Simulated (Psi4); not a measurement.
**SiH2Cl− (SMILES [SiH2-]Cl) at TPSS/def2-TZVPD (ints tolerance 1e-06, sweep point 3)**

What is the vertical singlet–triplet gap of SiH2Cl− at TPSS/def2-TZVPD (ints tolerance 1e-06, sweep point 3)? 

The results are computed with Psi4 1.11.

4 further runs of the same task are left out: 4 set aside as unsound or not needed.

**1. The system as given**

SiH2Cl− has 4 atoms, charge -1, and is taken as a singlet. SMILES: `[SiH2-]Cl`. The shape is that of a GFN2-xTB optimisation.

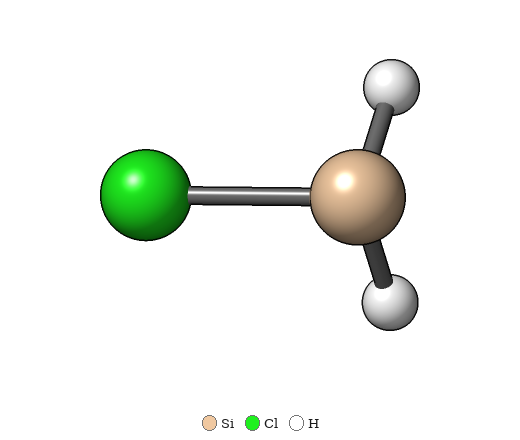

The structure, seen from a chosen angle (silicon light orange, chlorine green, hydrogen white).

**2. The energy at TPSS/def2-TZVPD (ints tolerance 1e-06, sweep point 3)**

Contents of calc.inp:

```
memory 1600 MB

molecule {
  -1 1
  Si    -0.487890     0.431230     0.253920
  Cl     1.672110    -0.122480     0.774530
  H     -0.971070    -0.977580     0.165380
  H     -0.213160     0.668840    -1.193830
  symmetry c1
}

set {
  basis def2-TZVPD
  puream true
  scf_type direct
  dft_radial_points 99
  dft_spherical_points 590
  ints_tolerance 1e-06
  maxiter 60
}

energy("tpss")
```

On the command line:

```sh
$ psi4 -n 1 calc.inp calc.out
```

calc.out:

```text
Psi4 1.11 release

   => Loading Basis Set <=

    Name: DEF2-TZVPD
    Role: ORBITAL
    Keyword: BASIS

         ---------------------------------------------------------
                                   SCF
                              RKS Reference
                        1 Threads,   1525 MiB Core
         ---------------------------------------------------------

  ==> Geometry <==

    Molecular point group: c1
    Full point group: C1

    Geometry (in Angstrom), charge = -1, multiplicity = 1:

       Center              X                  Y                   Z               Mass
    ------------   -----------------  -----------------  -----------------  -----------------
         SI          -1.159497897425     0.316233314501    -0.256410966636    27.976926534650
         CL           1.000502102575    -0.237476685499     0.264199033364    34.968852682000
         H           -1.642677897425    -1.092576685499    -0.344950966636     1.007825032230
         H           -0.884767897425     0.553843314501    -1.704160966636     1.007825032230

  Running in c1 symmetry.

  Rotational constants: A =      3.90875  B =      0.19344  C =      0.19155 [cm^-1]
  Rotational constants: A = 117181.38080  B =   5799.06335  C =   5742.40283 [MHz]
  Nuclear repulsion =   71.497305364403658

  Charge       = -1
  Multiplicity = 1
  Electrons    = 34
  Nalpha       = 17
  Nbeta        = 17

  ==> Algorithm <==

  SCF Algorithm Type is DIRECT.
  DIIS enabled.
  MOM disabled.
  Fractional occupation disabled.
  Guess Type is SAD.
  Energy threshold   = 1.00e-06
  Density threshold  = 1.00e-06
  Integral threshold = 1.00e-06

  ==> Primary Basis <==

  Basis Set: DEF2-TZVPD
    Blend: DEF2-TZVPD
    Number of shells: 41
    Number of basis functions: 107
    Number of Cartesian functions: 119
    Spherical Harmonics?: true
    Max angular momentum: 3

  ==> DFT Potential <==

   => LibXC <=

    Version 7.1.2

   => Composite Functional: TPSS <=

    TPSS Meta-GGA XC Functional

    Deriv               =              1
    GGA                 =           TRUE
    Meta                =           TRUE

    Exchange Hybrid     =          FALSE
    MP2 Hybrid          =          FALSE

   => Exchange Functionals <=

    1.0000   XC_MGGA_X_TPSS

   => Correlation Functionals <=

    1.0000   XC_MGGA_C_TPSS

   => LibXC Density Thresholds  <==

    XC_MGGA_C_TPSS:  1.00E-15
    XC_MGGA_X_TPSS:  1.00E-15

   => Molecular Quadrature <=

    Radial Scheme          =       TREUTLER
    Pruning Scheme         =           NONE
    Nuclear Scheme         =       TREUTLER

    Blocking Scheme        =         OCTREE
    BS radius alpha        =              1
    Pruning alpha          =              1
    Radial Points          =             99
    Spherical Points       =            590
    Total Points           =         226170
    Total Blocks           =           1703
    Max Points             =            256
    Max Functions          =            106
    Weights Tolerance      =       1.00E-15

   => Loading Basis Set <=

    Name: (DEF2-TZVPD AUX)
    Role: JKFIT
    Keyword: DF_BASIS_SCF

  Starting with a DF guess...

  ==> Integral Setup <==

  DFHelper Memory: AOs need 0.027 GiB; user supplied 0.027 GiB.
  SCF_SUBTYPE=INCORE selected. In-core MEM_DF algorithm will be used.
  Using in-core AOs.

  ==> MemDFJK: Density-Fitted J/K Matrices <==

    J tasked:                   Yes
    K tasked:                    No
    wK tasked:                   No
    Memory [MiB]:                27
    Algorithm:                 Core
    Schwarz Cutoff:           1E-06
    Mask sparsity (%):       2.9697
    Fitting Condition:        1E-10

   => Auxiliary Basis Set <=

  Basis Set: (DEF2-TZVPD AUX)
    Blend: DEF2-UNIVERSAL-JKFIT
    Number of shells: 88
    Number of basis functions: 292
    Number of Cartesian functions: 350
    Spherical Harmonics?: true
    Max angular momentum: 4

  Cached 50.0% of DFT collocation blocks in 0.729 [GiB].

  Minimum eigenvalue in the overlap matrix is 8.2462832597E-04.
  Reciprocal condition number of the overlap matrix is 1.2920414540E-04.
    Using symmetric orthogonalization.

  ==> Pre-Iterations <==

  SCF Guess: Superposition of Atomic Densities via on-the-fly atomic UHF (no occupation information).

   -------------------------
    Irrep   Nso     Nmo
   -------------------------
     A        107     107
   -------------------------
    Total     107     107
   -------------------------

  ==> Iterations <==

                           Total Energy        Delta E     RMS |[F,P]|

   @DF-RKS iter SAD:  -750.57340715169403   -7.50573e+02   0.00000e+00
   @DF-RKS iter   1:  -750.87373411394447   -3.00327e-01   5.04594e-03 DIIS/ADIIS
   @DF-RKS iter   2:  -750.80295393233473    7.07802e-02   5.65386e-03 DIIS/ADIIS
   @DF-RKS iter   3:  -751.01141478294994   -2.08461e-01   8.81911e-04 DIIS/ADIIS
   @DF-RKS iter   4:  -751.01705144636776   -5.63666e-03   2.25173e-04 DIIS/ADIIS
   @DF-RKS iter   5:  -751.01742480093503   -3.73355e-04   7.70485e-05 DIIS
   @DF-RKS iter   6:  -751.01747210714348   -4.73062e-05   3.03721e-05 DIIS
   @DF-RKS iter   7:  -751.01747819377351   -6.08663e-06   7.38010e-06 DIIS
   @DF-RKS iter   8:  -751.01747850556706   -3.11794e-07   2.14039e-06 DIIS
   @DF-RKS iter   9:  -751.01747853394863   -2.83816e-08   5.35242e-07 DIIS

  DF guess converged.

  ==> DirectJK: Integral-Direct J/K Matrices <==

    J tasked:                  Yes
    K tasked:                   No
    wK tasked:                  No
    Integrals threads:           1
    Screening Type:           CSAM
    Screening Cutoff:        1E-06
    Incremental Fock:           No

   @RKS iter  10:  -751.01742206339804   -7.51017e+02   4.89653e-06 DIIS
   @RKS iter  11:  -751.01742216926118   -1.05863e-07   4.57536e-07 DIIS
  Energy and wave function converged.

  ==> Post-Iterations <==

   Electrons on quadrature grid:
      Ntotal   =   34.0000000476 ; deviation = 4.760e-08

    Orbital Energies [Eh]
    ---------------------

    Doubly Occupied:

       1A   -100.764237     2A    -65.459717     3A     -9.014680
       4A     -6.790553     5A     -6.785966     6A     -6.785555
       7A     -4.893303     8A     -3.271508     9A     -3.266483
      10A     -3.263302    11A     -0.531477    12A     -0.261434
      13A     -0.120860    14A     -0.119114    15A     -0.084072
      16A     -0.066831    17A      0.021436

    Virtual:

      18A      0.133254    19A      0.141908    20A      0.169874
      21A      0.171836    22A      0.174604    23A      0.192814
      24A      0.222717    25A      0.236216    26A      0.237523
      27A      0.255525    28A      0.280255    29A      0.293007
      30A      0.305065    31A      0.323179    32A      0.325855
      33A      0.348329    34A      0.361999    35A      0.366157
      36A      0.384582    37A      0.385403    38A      0.394250
      39A      0.417330    40A      0.459339    41A      0.465644
      42A      0.508001    43A      0.532404    44A      0.543675
      45A      0.547799    46A      0.557190    47A      0.588508
      48A      0.613708    49A      0.623008    50A      0.657224
      51A      0.730413    52A      0.741458    53A      0.766451
      54A      0.771525    55A      0.774814    56A      0.789438
      57A      0.808524    58A      0.824938    59A      0.860022
      60A      0.911301    61A      1.193085    62A      1.212771
      63A      1.214997    64A      1.237154    65A      1.254106
      66A      1.277413    67A      1.302155    68A      1.312737
      69A      1.322589    70A      1.362479    71A      1.428226
      72A      1.445106    73A      1.450773    74A      1.670897
      75A      1.705631    76A      1.938231    77A      2.061991
      78A      2.079726    79A      2.083720    80A      2.084823
      81A      2.120920    82A      2.149455    83A      2.183393
      84A      2.186331    85A      2.220922    86A      2.278918
      87A      2.280029    88A      2.314167    89A      2.370986
      90A      2.506596    91A      2.528475    92A      2.540007
      93A      2.559237    94A      2.604418    95A      2.648851
      96A      2.786731    97A      2.999583    98A      3.100829
      99A      3.170624   100A      6.364261   101A      6.402230
     102A      6.433789   103A     10.321120   104A     10.907971
     105A     10.917392   106A     11.162331   107A     25.251803

    Final Occupation by Irrep:
              A
    DOCC [    17 ]
    NA   [    17 ]
    NB   [    17 ]

  @RKS Final Energy:  -751.01742216926118

   => Energetics <=

    Nuclear Repulsion Energy =             71.4973053644036582
    One-Electron Energy =               -1187.9838279223963582
    Two-Electron Energy =                 415.6090931396237806
    DFT Exchange-Correlation Energy =     -50.1399927508923113
    Empirical Dispersion Energy =           0.0000000000000000
    VV10 Nonlocal Energy =                  0.0000000000000000
    Total Energy =                       -751.0174221692611809

Computation Completed

Properties will be evaluated at   0.000000,   0.000000,   0.000000 [a0]

Properties computed using the SCF density matrix

 Multipole Moments:

 ------------------------------------------------------------------------------------
     Multipole            Electronic (a.u.)      Nuclear  (a.u.)        Total (a.u.)
 ------------------------------------------------------------------------------------

 L = 1.  Multiply by 2.5417464519 to convert [e a0] to [Debye]
 Dipole X            :          4.0385241           -3.3105746            0.7279495
 Dipole Y            :         -0.0417349           -0.2807578           -0.3224927
 Dipole Z            :          2.1814549           -2.1684265            0.0130284
 Magnitude           :                                                    0.7962925

 ------------------------------------------------------------------------------------

	total time  =         18 seconds =       0.30 minutes

    Psi4 run time: 0:00:18.34
```

It took 20 s on 1 thread of AMD EPYC 9R45 (Zen 5), shared host; peak memory 0.99 GiB.

[end of part 1 of 2]
